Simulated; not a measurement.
# Ca2C: one candidate structure

Aim: relax Ca2C from this start, anti-anatase type (I4_1/amd, No. 141), and see where it ends.

Program: an electronic-structure code. Level of theory: DFT PBE, scalar-relativistic, plane waves, PAW. These are calculated values, not measurements.

3 further runs of the same task are left out: 3 set aside as unsound or not needed.

## 1. Starting point

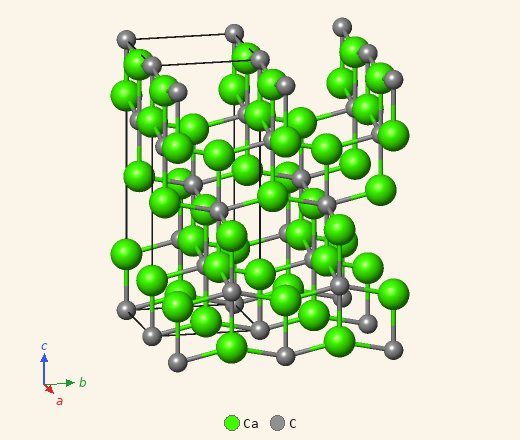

Start, viewed slightly off an axis; calcium green, carbon grey. 2×2×1 cells are drawn. Atoms on the faces are drawn again on the opposite ones. The cell drawn here is the conventional one.

Structure file:

```cif
data_structure
_symmetry_space_group_name_H-M 'P 1'
_symmetry_Int_Tables_number 1
_cell_length_a 6.8334
_cell_length_b 6.8334
_cell_length_c 6.8334
_cell_angle_alpha 139.426
_cell_angle_beta 139.426
_cell_angle_gamma 58.726
_cell_volume 133.73
loop_
_atom_site_label
_atom_site_type_symbol
_atom_site_fract_x
_atom_site_fract_y
_atom_site_fract_z
_atom_site_occupancy
Ca1 Ca 0.20660 0.20660 0.00000 1
Ca2 Ca 0.95660 0.45660 0.50000 1
Ca3 Ca 0.54340 0.04340 0.50000 1
Ca4 Ca 0.79340 0.79340 0.00000 1
C1 C 0.00000 0.00000 0.00000 1
C2 C 0.75000 0.25000 0.50000 1
```

## 2. Probe: one point at the start

The input, input.yaml:

```yaml
crystal:
  lattice:
    - [-2.3693170881, 2.3693170881, 5.9555304561]
    - [2.3693170881, -2.3693170881, 5.9555304561]
    - [2.3693170881, 2.3693170881, -5.9555304561]
  atoms:
    - { symbol: Ca, position: [0.2066, 0.2066, 0.0] }
    - { symbol: Ca, position: [0.9566, 0.4566, 0.5] }
    - { symbol: Ca, position: [0.5434, 0.0434, 0.5] }
    - { symbol: Ca, position: [0.7934, 0.7934, 0.0] }
    - { symbol: C, position: [0.0, 0.0, 0.0] }
    - { symbol: C, position: [0.75, 0.25, 0.5] }
basis:
  ecutwfc: 420
kpoints:
  mp_grid: { grid: [6, 6, 6] }
hamiltonian:
  xc: pbe
scf:
  occupations: { method: gaussian, width: 0.1 }
  lower_state_search: "off"
output:
  forces: true
  stress: true
  eigenvalues: true
```

Command:

```console
> dft run input.yaml --threads 1 --pin off --max-ram 2560MiB --backend cpu --events-out ev --progress --plain --runs-dir out
```

Output, shortened:

```text
Warning: RAYON_NUM_THREADS=1 ignored (pool sized by the plan → 1); use --threads N
[...]
Pseudopotentials: kind: paw
Pseudopotential: Ca, paw, valence charge 10, recommended cutoff 420 eV (normal), Ca.paw
Pseudopotential: C, paw, valence charge 4, recommended cutoff 420 eV (normal), C.paw
Functional definition: PBE
[...]
Crystal: 6 atoms, lattice volume = 133.729 Å³
Basis set: ecut = 420 eV, 2603 PW (Γ), FFT grids on a1+a3, a2+a3, a3, exchange–correlation on 64×64×96 points (8 copies of the dense FFT grid, shifted against one another)
Bands: 30, of which v1, the nominal top of the filled ones, is band 24 counted from 1 (23 counted from 0)
Symmetry: 16 space group operations
[...]
SCF converged after 7 iterations
Free energy (F): -7766.775619 eV
[...]
E sigma→0 (E₀):  -7766.768998 eV
Entropy (-TS):   -0.013243 eV (-2.207 meV/atom)
Fermi energy:    6.926086 eV
[...]
--- Forces (eV/Å), atoms counted from 1 ---
  atom   1  Ca    -0.00000000     0.00000000     0.27135911
  atom   2  Ca    -0.00000000    -0.00000000     0.27135911
  atom   3  Ca     0.00000000    -0.00000000    -0.27135911
  atom   4  Ca     0.00000000     0.00000000    -0.27135911
  atom   5  C     -0.00000000     0.00000000    -0.00000000
  atom   6  C      0.00000000    -0.00000000     0.00000000
[...]
--- Stress (GPa, compression-positive) ---
        9.249162       0.000000       0.000000
        0.000000       9.249162       0.000000
        0.000000       0.000000       8.634840
  P = ⅓ Tr σ = 9.0444 GPa (90.444 kbar)
--- Band table (eV; the first three rows and the last of 30) ---
[...]
```

It took 3.2 s on 1 thread of Intel Xeon 6975P-C (Granite Rapids), shared host; peak memory 0.42 GiB.

The probe gives pressure 9.0 GPa, largest force 0.27 eV/Å, gap on this mesh none (metal). With stress or forces this large, a rough relaxation on a coarse mesh goes ahead of the careful one.

(Continued in part 2 of 3.)
